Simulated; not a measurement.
# Offsets and T(E) for CdBr2/MgI2

Is the second crystal in CdBr2/MgI2 a barrier for electrons, for holes, or both? The lead is CdBr2 1T layers and the layer set into it MgI2 1T layers, on a common net of side 4.16 Å (+4.0 % and +0.0 % against typed lattice constants near PBE's). Layer spacings come from each crystal relaxed along the normal on that net, and the joins take the mean spacing. The first steps treat the bulk crystals alone.

Method: PBE+D3(BJ) DFT, plane waves, PAW files, in the first sound run; inputs show where later runs differ.

**1. The starting structure**

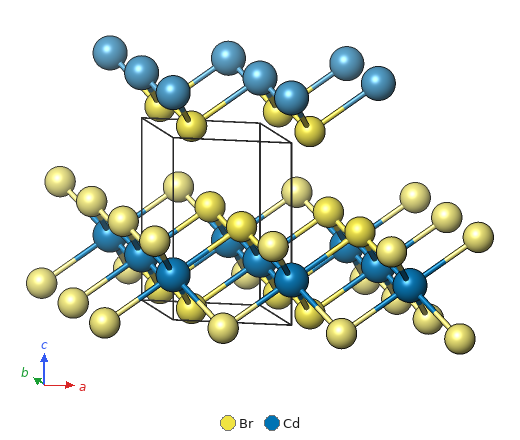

The starting structure, seen slightly off an axis (bromine yellow, cadmium blue). 2×2×1 cells are drawn. Some periodic images of atoms are drawn too.

**2. Relaxing along the normal, strain 0.04, crystal CdBr2 1T layers**

The crystal is held to the common net and relaxed along the normal.

File input.yaml:

```yaml
crystal:
  lattice:
    - [4.16, 0.0, 0.0]
    - [-2.08, 3.6026656797, 0.0]
    - [0.0, 0.0, 6.27]
  atoms:
    - { symbol: Br, position: [0.3333333333, 0.6666666667, 0.0] }
    - { symbol: Cd, position: [0.0, 0.0, 0.2472089314] }
    - { symbol: Br, position: [0.6666666667, 0.3333333333, 0.4944178628] }
kpoints:
  mp_grid: { grid: [6, 6, 4] }
scf:
  occupations: { method: fixed }
  max_iter: 120
hamiltonian:
  xc: pbe
  dispersion: d3bj
output: {}
relax:
  f_tol: 0.01
  max_steps: 40
  cell: { fix: [a, b, angles] }
```

Launch:

```
$ dft run input.yaml --threads 4 --pin off --max-ram 8192MiB --backend cpu --events-out ev --progress --plain --runs-dir out
```

Numbers of over 12 decimals in the logs are rounded to 6 here.

Log:

```text
Engine: dft, aarch64-unknown-linux-gnu
Pseudopotentials: kind: paw
Pseudopotential: Br, paw, valence charge 7, recommended cutoff 420 eV (normal), Br.paw
Pseudopotential: Cd, paw, valence charge 20, recommended cutoff 420 eV (normal), Cd.paw
Functional definition: PBE
  parameter kappa = 0.804
  parameter beta = 0.066725
  exchange = pbe_x(kappa = kappa, mu = beta*pi^2/3)
  correlation = pbe_c(beta = beta)
Crystal: 3 atoms, lattice volume = 93.969 Å³
Basis set: ecut = 420 eV, 1791 PW (Γ), exchange–correlation on 60×60×90 points (8 copies of the dense FFT grid, shifted against one another)
Bands: 21, of which v1, the nominal top of the filled ones, is band 17 counted from 1 (16 counted from 0)
Symmetry: 12 space group operations
Space group: P-3m1 (ITA 164), of the structure as read, at distance tolerance 4.5e-5 Å
k-points: 24 of 144
Non-local potential: Br, projectors of the file, l = 0: 2, l = 1: 2, l = 2: 2
Non-local potential: Cd, projectors of the file, l = 0: 3, l = 1: 2, l = 2: 2, l = 3: 1
PAW form: soft (Blöchl's): semilocal exchange-correlation on the pseudo side does not see the compensation charge
PAW one-centre angular grid: Br, 110 points (default); XC on 64 Gauss nodes
PAW one-centre angular grid: Cd, 590 points (default); XC on 64 Gauss nodes
Initial density: superposition of atomic densities (neutral atoms: chi_scale 0, normalization atom), corrected by the library's trained network
Initial wavefunctions: pseudopotential atomic-orbital guess
Functional: x = pbe(κ = 0.804, μ = 0.219515), c = pbe(β = 0.066725)
SCF iter   1: F=—  HF=-13824.185286 eV  |F-HF|=—  |Δ(HF+E_count)|=         —  Δρ=5.24e-4  dr2=6.68e-4  ethr=1.77e-3  ⟨swp⟩=5.0  Hψ=2075  notcnv=0  defer=46
preconditioner: auto → Resta (q_TF=auto, 2.303 Å⁻¹)  ε∞=3.8  [insulator: Δε(μ)=2.516 eV  Ē_g=11.744 eV  n_scr=22 (ndim 8)  ℏωp=19.5 eV  f_vac=0.115  ε∞_Penn≈3.8]
SCF iter   2: F=—  HF=-13824.185960 eV  |F-HF|=—  |Δ(HF+E_count)|=   6.74e-4  Δρ=2.43e-4  dr2=4.19e-5  ethr=1.97e-6  ⟨swp⟩=3.1  Hψ=1295  notcnv=0  defer=46
SCF iter   3: F=—  HF=-13824.186012 eV  |F-HF|=—  |Δ(HF+E_count)|=   5.10e-5  Δρ=1.16e-4  dr2=1.09e-5  ethr=1.23e-7  ⟨swp⟩=2.1  Hψ=678  notcnv=0  defer=45
SCF iter   4: F=—  HF=-13824.186023 eV  |F-HF|=—  |Δ(HF+E_count)|=   1.20e-5  Δρ=1.53e-5  dr2=2.48e-7  ethr=3.21e-8  ⟨swp⟩=2.0  Hψ=790  notcnv=0  defer=45
iter 5 did not close the SCF: its close was put off for the readings that it lacked (scf_convergence_deferred on its scf_iter line)
SCF iter   5: F=-13824.186024 eV  HF=-13824.186024 eV  |F-HF|=9.86e-9  |Δ(HF+E_count)|=   2.47e-7  Δρ=9.13e-6  dr2=5.12e-8  ethr=7.29e-10  ⟨swp⟩=2.7  Hψ=950  notcnv=0  defer=45
SCF iter   6: F=-13824.186024 eV  HF=-13824.186024 eV  |F-HF|=7.62e-9  |Δ(HF+E_count)|=   8.86e-9  Δρ=1.82e-6  dr2=2.56e-9  ethr=1.50e-10  ⟨swp⟩=3.0  Hψ=2015  notcnv=0
SCF 1 converged in 6 iterations: F = -13824.186024 eV  dr2 = 2.56e-9
  greatest PAW one-centre occupation: 1.000 electrons in one spin orbital (limit 2), on the Cd atom at site 1 (counted from 0), in its partial waves of l = 0
relax step   1: F+E_penalty+E_count = -13824.18602374 eV  Δ(F+E_penalty+E_count) = +0.000e0 eV  max|allowed force component| = 2.178e-1 eV/Å  Δτ_max = 0.0000 Å  P = -2.411 GPa  Ω = 93.969 Å³  fix = [a, b, alpha, beta, gamma]  reactions: a -2.880, b -2.880 GPa  (6 SCF iters, dr2 threshold 1.00e-7 eV, accepted)
Crystal: 3 atoms, lattice volume = 93.021 Å³
Basis set: ecut = 420 eV, 1767 PW (Γ), exchange–correlation on 60×60×90 points (8 copies of the dense FFT grid, shifted against one another)
Initial density: handed on by an earlier stage of this run
Initial wavefunctions: those handed on with the density
iter 1 solved again at ethr=1.68e-5 eV; its pass at ethr=3.10e-3 eV (dr2=5.70e-3 eV) is discarded
SCF iter   1: F=—  HF=-13824.193734 eV  |F-HF|=—  |Δ(HF+E_count)|=         —  Δρ=1.93e-3  dr2=5.31e-3  ethr=1.68e-5  ⟨swp⟩=2.3  Hψ=2693  notcnv=0  defer=22
automatic band count: iteration 1 solves 20 bands in place of 21: the levels show a gap, and the empty bands left out lie too high to hold charge; the band table lists the bands solved (type scf.n_extra_bands for more)
preconditioner: auto → Resta (q_TF=auto, 2.307 Å⁻¹)  ε∞=4.0  [insulator: Δε(μ)=2.613 eV  Ē_g=11.330 eV  n_scr=22 (ndim 8)  ℏωp=19.6 eV  f_vac=0.132  ε∞_Penn≈4.0]
SCF iter   2: F=—  HF=-13824.192497 eV  |F-HF|=—  |Δ(HF+E_count)|=   1.24e-3  Δρ=9.97e-4  dr2=1.30e-3  ethr=1.56e-5  ⟨swp⟩=2.0  Hψ=649  notcnv=0  defer=22
SCF iter   3: F=—  HF=-13824.192223 eV  |F-HF|=—  |Δ(HF+E_count)|=   2.74e-4  Δρ=1.99e-4  dr2=5.60e-5  ethr=3.84e-6  ⟨swp⟩=2.0  Hψ=774  notcnv=0  defer=22
SCF iter   4: F=—  HF=-13824.192271 eV  |F-HF|=—  |Δ(HF+E_count)|=   4.76e-5  Δρ=5.09e-5  dr2=3.26e-6  ethr=1.65e-7  ⟨swp⟩=2.2  Hψ=702  notcnv=0  defer=19
SCF iter   5: F=—  HF=-13824.192275 eV  |F-HF|=—  |Δ(HF+E_count)|=   3.68e-6  Δρ=3.20e-5  dr2=6.86e-7  ethr=8.82e-10  ⟨swp⟩=6.0  Hψ=2046  notcnv=0
SCF iter   6: F=-13824.192275 eV  HF=-13824.192275 eV  |F-HF|=6.24e-8  |Δ(HF+E_count)|=   6.27e-8  Δρ=6.14e-6  dr2=2.87e-8  ethr=8.82e-10  ⟨swp⟩=5.0  Hψ=1793  notcnv=0
SCF 2 converged in 6 iterations: F = -13824.192275 eV  dr2 = 2.87e-8
relax step   2: F+E_penalty+E_count = -13824.19227480 eV  Δ(F+E_penalty+E_count) = -6.251e-3 eV  max|allowed force component| = 1.804e-1 eV/Å  Δτ_max = 0.0645 Å  P = -0.973 GPa  Ω = 93.021 Å³  energy of the carried Pulay correction = +1.511e-4 eV  fix = [a, b, alpha, beta, gamma]  reactions: a -1.643, b -1.643 GPa  (6 SCF iters, dr2 threshold 3.00e-7 eV, accepted)
Crystal: 3 atoms, lattice volume = 92.203 Å³
iter 1 solved again at ethr=9.95e-6 eV; its pass at ethr=3.10e-3 eV (dr2=3.38e-3 eV) is discarded
SCF iter   1: F=—  HF=-13824.201177 eV  |F-HF|=—  |Δ(HF+E_count)|=         —  Δρ=1.26e-3  dr2=3.37e-3  ethr=9.95e-6  ⟨swp⟩=2.2  Hψ=2864  notcnv=0  defer=22
automatic band count: iteration 1 solves 20 bands in place of 21: the levels show a gap, and the empty bands left out lie too high to hold charge; the band table lists the bands solved (type scf.n_extra_bands for more)
preconditioner: auto → Resta (q_TF=auto, 2.310 Å⁻¹)  ε∞=4.1  [insulator: Δε(μ)=2.486 eV  Ē_g=11.281 eV  n_scr=22 (ndim 8)  ℏωp=19.7 eV  f_vac=0.114  ε∞_Penn≈4.1]
SCF iter   2: F=—  HF=-13824.200356 eV  |F-HF|=—  |Δ(HF+E_count)|=   8.22e-4  Δρ=5.97e-4  dr2=6.01e-4  ethr=9.91e-6  ⟨swp⟩=2.0  Hψ=650  notcnv=0  defer=22
SCF iter   3: F=—  HF=-13824.200208 eV  |F-HF|=—  |Δ(HF+E_count)|=   1.48e-4  Δρ=1.50e-4  dr2=3.08e-5  ethr=1.77e-6  ⟨swp⟩=2.0  Hψ=640  notcnv=0  defer=21
SCF iter   4: F=—  HF=-13824.200227 eV  |F-HF|=—  |Δ(HF+E_count)|=   1.89e-5  Δρ=6.26e-5  dr2=4.11e-6  ethr=9.06e-8  ⟨swp⟩=2.0  Hψ=719  notcnv=0  defer=11
SCF iter   5: F=—  HF=-13824.200228 eV  |F-HF|=—  |Δ(HF+E_count)|=   1.45e-6  Δρ=2.07e-5  dr2=3.88e-7  ethr=1.21e-8  ⟨swp⟩=2.3  Hψ=895  notcnv=0  defer=11
SCF iter   6: F=-13824.200229 eV  HF=-13824.200229 eV  |F-HF|=3.11e-8  |Δ(HF+E_count)|=   5.64e-7  Δρ=3.89e-6  dr2=1.53e-8  ethr=8.82e-10  ⟨swp⟩=4.9  Hψ=1782  notcnv=0
SCF 3 converged in 6 iterations: F = -13824.200229 eV  dr2 = 1.53e-8
relax step   3: F+E_penalty+E_count = -13824.20022901 eV  Δ(F+E_penalty+E_count) = -7.954e-3 eV  max|allowed force component| = 8.221e-3 eV/Å  Δτ_max = 0.0436 Å  P = -1.518 GPa  Ω = 92.203 Å³  energy of the carried Pulay correction = +2.835e-4 eV  fix = [a, b, alpha, beta, gamma]  reactions: a -2.150, b -2.150 GPa  (6 SCF iters, dr2 threshold 3.00e-7 eV, accepted)
[...]
relax step   4: F+E_penalty+E_count = -13824.20167859 eV  Δ(F+E_penalty+E_count) = -1.450e-3 eV  max|allowed force component| = 1.204e-2 eV/Å  Δτ_max = 0.0172 Å  P = -1.491 GPa  Ω = 91.199 Å³  energy of the carried Pulay correction = +4.488e-4 eV  fix = [a, b, alpha, beta, gamma]  reactions: a -2.150, b -2.150 GPa  (5 SCF iters, dr2 threshold 1.59e-7 eV, accepted)
[...]
relax step   5: F+E_penalty+E_count = -13824.20205794 eV  Δ(F+E_penalty+E_count) = -3.793e-4 eV  max|allowed force component| = 9.928e-4 eV/Å  Δτ_max = 0.0056 Å  P = -1.389 GPa  Ω = 90.614 Å³  energy of the carried Pulay correction = +5.465e-4 eV  fix = [a, b, alpha, beta, gamma]  reactions: a -2.074, b -2.074 GPa  (5 SCF iters, dr2 threshold 7.42e-8 eV, accepted)
Initial wavefunctions: pseudopotential atomic-orbital guess (no wavefunctions were taken with the density)
iter 1 solved again at ethr=3.40e-7 eV; its pass at ethr=3.10e-3 eV (dr2=1.16e-4 eV) is discarded
SCF iter   1: F=—  HF=-13824.201466 eV  |F-HF|=—  |Δ(HF+E_count)|=         —  Δρ=7.15e-5  dr2=7.82e-7  ethr=3.40e-7  ⟨swp⟩=4.1  Hψ=3619  notcnv=0  defer=46
preconditioner: auto → Resta (q_TF=auto, 2.317 Å⁻¹)  ε∞=3.8  [insulator: Δε(μ)=2.436 eV  Ē_g=11.870 eV  n_scr=22 (ndim 8)  ℏωp=19.9 eV  f_vac=0.101  ε∞_Penn≈3.8]
SCF iter   2: F=—  HF=-13824.201480 eV  |F-HF|=—  |Δ(HF+E_count)|=   1.44e-5  Δρ=3.38e-5  dr2=1.99e-7  ethr=2.30e-9  ⟨swp⟩=2.7  Hψ=973  notcnv=0  defer=44
SCF iter   3: F=—  HF=-13824.201480 eV  |F-HF|=—  |Δ(HF+E_count)|=   2.99e-7  Δρ=9.21e-6  dr2=1.52e-8  ethr=5.86e-10  ⟨swp⟩=2.4  Hψ=815  notcnv=0  defer=44
SCF iter   4: F=—  HF=-13824.201481 eV  |F-HF|=—  |Δ(HF+E_count)|=   2.89e-8  Δρ=8.49e-7  dr2=9.76e-10  ethr=4.46e-11  ⟨swp⟩=2.0  Hψ=856  notcnv=0  defer=44
SCF iter   5: F=—  HF=-13824.201481 eV  |F-HF|=—  |Δ(HF+E_count)|=   2.62e-9  Δρ=2.41e-7  dr2=1.32e-10  ethr=2.87e-12  ⟨swp⟩=2.0  Hψ=755  notcnv=0  defer=44
SCF iter   6: F=-13824.201481 eV  HF=-13824.201481 eV  |F-HF|=7.28e-12  |Δ(HF+E_count)|=  4.04e-10  Δρ=7.26e-8  dr2=4.44e-12  ethr=1.00e-12  ⟨swp⟩=7.0  Hψ=2588  notcnv=0
SCF 6 converged in 6 iterations: F = -13824.201481 eV  dr2 = 4.44e-12
relax step   6: F+E_penalty+E_count = -13824.20148053 eV  Δ(F+E_penalty+E_count) = +5.774e-4 eV  max|allowed force component| = 9.416e-4 eV/Å  Δτ_max = 0.0000 Å  P = -1.388 GPa  Ω = 90.614 Å³  fix = [a, b, alpha, beta, gamma]  reactions: a -2.073, b -2.073 GPa  stress off target by 1.77e-2 GPa on what of the cell is left free  SCF on the basis re-selected at this cell (its energy is not comparable with the rows above)  (6 SCF iters)
basis re-selected at this cell: Δ(F+E_penalty+E_count) = +5.774e-4 eV, ΔP = +0.001 GPa vs the last step (what re-selecting the basis moved, of the pressure what is left beyond the Pulay correction that the steps carried, after the strain that the cell walked since its last selection, with what the two solves' SCF thresholds leave and, on support functions, any second-order correction that the steps lacked; it is no m [...]
SCF converged after 6 iterations
Free energy (F): -13824.201481 eV
Harris-Foulkes:  -13824.201481 eV  (|F-HF|=7.28e-12)
Internal energy: -13824.201481 eV  (E = F + TS)
E sigma→0 (E₀):  -13824.201481 eV
Fermi energy:    3.810830 eV
--- Per-component energies (eV) ---
  E_band       = -583.206045
  E_kinetic    = 769.907992
  E_local      = -5120.189089  (includes V_loc(G=0)·N_el)
  E_nonlocal   = 175.588788
  E_hartree    = 2292.039334
  E_xc         = -703.953267
  E_vxc        = -426.433882  (∫ρ·V_xc dr)
  E_paw        = -8578.379036  (= ΣΔE_a)
  E_vpaw       = -566.158648  (= ΣTr[D̂ρ^β])
  E_aug_tail   = 0.000014  (compensation charges beyond the density's cutoff)
  E_ewald      = -2658.428636
  E_disp       = -0.787581  (pairwise vdW)
  E_smearing   = -0.000000  (= −TS)
  E_closure    = -0.000000  (closes the sum)
  Σ components = -13824.201481   (vs F -13824.201481, Δ=0.00e0)
--- Forces (eV/Å), atoms counted from 1 ---
  atom   1  Br     0.00000000     0.00000000     0.00094158
  atom   2  Cd     0.00000000    -0.00000000     0.00000000
  atom   3  Br     0.00000000    -0.00000000    -0.00094158
  max |Σ_I F_I| component: 1.97e-31 eV/Å
--- Stress (GPa, compression-positive) ---
       -2.073323       0.000000      -0.000000
        0.000000      -2.073323      -0.000000
       -0.000000      -0.000000      -0.017738
  P = ⅓ Tr σ = -1.3881 GPa (-13.881 kbar)
--- Relaxed structure (5 steps of the walk, 5 accepted, 1 SCFs on fresh bases) ---
  F+E_penalty+E_count = -13824.20148053 eV   max|allowed force component| = 9.416e-4 eV/Å   (the final SCF, on the basis selected at the relaxed cell)
  cell:  # Å, volume = 90.6140 Å³
    - [4.160000, 0, 0]
    - [-2.080000, 3.602666, 0]
    - [0, 0, 6.046134]
  atoms:
    - { symbol: Br, position: [0.333333, 0.666667, -0.000321073] }
    - { symbol: Cd, position: [0, 0, 0.247209] }
    - { symbol: Br, position: [0.666667, 0.333333, 0.494739] }
```

Elapsed: 3.4 s, on 4 threads of Arm Neoverse V2, shared host; peak memory 0.39 GiB; 12 s of CPU time.

Relaxation path:

| step | energy less that of the first step (eV) | largest force component (eV/Å) | pressure (GPa) | volume (Å³) |
| --- | --- | --- | --- | --- |
| 1 | 0.0000 | 0.2178 | -2.41 | 93.97 |
| 2 | -0.0063 | 0.1804 | -0.97 | 93.02 |
| 3 | -0.0142 | 0.0082 | -1.52 | 92.20 |
| 4 | -0.0157 | 0.0120 | -1.49 | 91.20 |
| 5 | -0.0160 | 0.0010 | -1.39 | 90.61 |
| 6* | -0.0155 | 0.0009 | -1.39 | 90.61 |

Relaxation steps marked * repeat the geometry before them on a plane-wave basis chosen anew for their cell, so energy and pressure can jump there.

The run keeps the 12 symmetry operations that it works with, so distortions that break them were not tested.

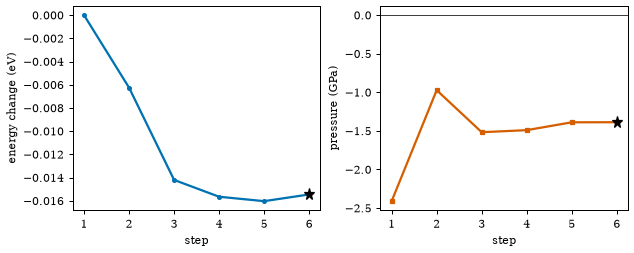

Energy and pressure along the relaxation. Stars mark steps on a basis chosen anew.

| conventional cell, symmetrised | before | after | change |
| --- | --- | --- | --- |
| a (Å) | 4.160 | 4.160 | -0.0 % |
| b (Å) | 4.160 | 4.160 | -0.0 % |
| c (Å) | 6.270 | 6.046 | -3.6 % |
| volume (Å³/atom) | 31.32 | 30.20 | -3.6 % |

Final coordinates:

```cif
data_structure
_symmetry_space_group_name_H-M 'P 1'
_symmetry_Int_Tables_number 1
_cell_length_a 4.1600
_cell_length_b 4.1600
_cell_length_c 6.0461
_cell_angle_alpha 90.000
_cell_angle_beta 90.000
_cell_angle_gamma 120.000
_cell_volume 90.61
loop_
_atom_site_label
_atom_site_type_symbol
_atom_site_fract_x
_atom_site_fract_y
_atom_site_fract_z
_atom_site_occupancy
Br1 Br 0.33333 0.66667 0.99968 1
Cd2 Cd 0.00000 0.00000 0.24721 1
Br3 Br 0.66667 0.33333 0.49474 1
```

Numbers from this step:

```yaml
free_energy: -13824.2015 eV
fermi_energy: 3.811 eV
pressure: -1.388 GPa
```

The relaxation ends with a largest force component of 9.4e-4 eV/Å.

**3. The bulk crystal and its band edges, strain 0.04, crystal CdBr2 1T layers**

This step: PBE DFT, plane waves, PAW files.

The band edges of this cell are searched, off the mesh as well.

File input.yaml:

```yaml
crystal:
  lattice:
    - [4.16, 0.0, 0.0]
    - [-2.08, 3.6026656797, 0.0]
    - [0.0, 0.0, 6.0461342778]
  atoms:
    - { symbol: Br, position: [0.3333333333, 0.6666666667, -0.0003210735] }
    - { symbol: Cd, position: [0.0, 0.0, 0.2472089314] }
    - { symbol: Br, position: [0.6666666667, 0.3333333333, 0.4947389363] }
kpoints:
  mp_grid: { grid: [8, 8, 4] }
  band_path: { path: [VBM, CBM], npoints: 24 }
scf:
  occupations: { method: fixed }
  max_iter: 120
hamiltonian:
  xc: pbe
output:
  eigenvalues: true
checkpoint:
  write: CdBr2.run
  compress: false
  write_wavefunctions: false
```

Log:

```text
[...]
Crystal: 3 atoms, lattice volume = 90.614 Å³
Basis set: ecut = 420 eV, 1731 PW (Γ)
Bands: 21, of which v1, the nominal top of the filled ones, is band 17 counted from 1 (16 counted from 0)
Symmetry: 12 space group operations
[...]
k-points: 35 of 256
[...]
SCF iter   1: F=—  HF=-13823.413377 eV  |F-HF|=—  |Δ(HF+E_count)|=         —  Δρ=4.93e-4  dr2=3.84e-4  ethr=1.77e-3  ⟨swp⟩=5.1  Hψ=3010  notcnv=0  defer=70
[...]
SCF iter   6: F=-13823.414246 eV  HF=-13823.414246 eV  |F-HF|=2.08e-9  |Δ(HF+E_count)|=   1.19e-8  Δρ=1.37e-6  dr2=1.69e-9  ethr=6.89e-11  ⟨swp⟩=6.4  Hψ=3593  notcnv=0
SCF 1 converged in 6 iterations: F = -13823.414246 eV  dr2 = 1.69e-9
[...]
NSCF: frozen V_eff on 34 k-points
[...]
SCF converged after 6 iterations
Free energy (F): -13823.414246 eV
[...]
Internal energy: -13823.414246 eV  (E = F + TS)
E sigma→0 (E₀):  -13823.414246 eV
Fermi energy:    3.810712 eV
[...]
--- Band table (eV; the first three rows and the last of 35) ---
  k-point 0: bands = [... 13 lower, 3.1739, 3.3777, 3.3777, 3.8107, 6.2466, 8.9410, 11.5086, 11.5086]
  k-point 1: bands = [... 13 lower, 3.0904, 3.1781, 3.4743, 3.4743, 6.8632, 8.9409, 11.3763, 11.3763]
  k-point 2: bands = [... 13 lower, 3.0368, 3.0368, 3.5411, 3.5411, 7.4365, 8.8687, 11.2580, 11.2580]
  k-point 34: bands = [... 13 lower, 1.4781, 1.9830, 3.6614, 3.7053, 8.0758, 10.7459, 11.1559, 11.9732]
```

Elapsed: 2.9 s, on 4 threads; peak memory 0.37 GiB.

Numbers from this step:

```yaml
free_energy: -13823.4142 eV
gap_on_the_k_mesh: 2.436 eV
gap_on_path: 2.434 eV, by band count; negative where bands overlap
edge_places_on_path: 0, 0.1259 1/A along the path
```

Electronic bands along the path, in eV, zero at the Fermi level (highest filled level under fixed occupations); v1 is the highest filled band, c1 the lowest empty one:

| point | v4 | v3 | v2 | v1 | c1 | c2 | c3 | c4 |
| --- | --- | --- | --- | --- | --- | --- | --- | --- |
| VBM | -0.78 | -0.44 | -0.40 | 0.00 | 2.65 | 5.31 | 7.41 | 7.77 |
| CBM | -0.64 | -0.43 | -0.43 | 0.00 | 2.44 | 5.13 | 7.70 | 7.70 |

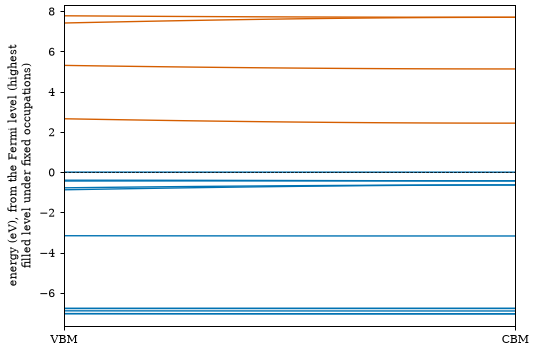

Electronic bands along the path; lines of filled and empty bands in two colours.

The searched edges give 2.43 eV, against 2.44 eV on the mesh.

[end of part 1 of 3]

[Logs are printed without paths, hosts, clocks, repeated set-up lines and the standing remarks that a program may print on its own settings, such as how far it seeks lower states.]

[Hosts, paths, dates, database ids (printed as entryN), source tags and the programs' standing remarks are cut or masked in the printed files.]
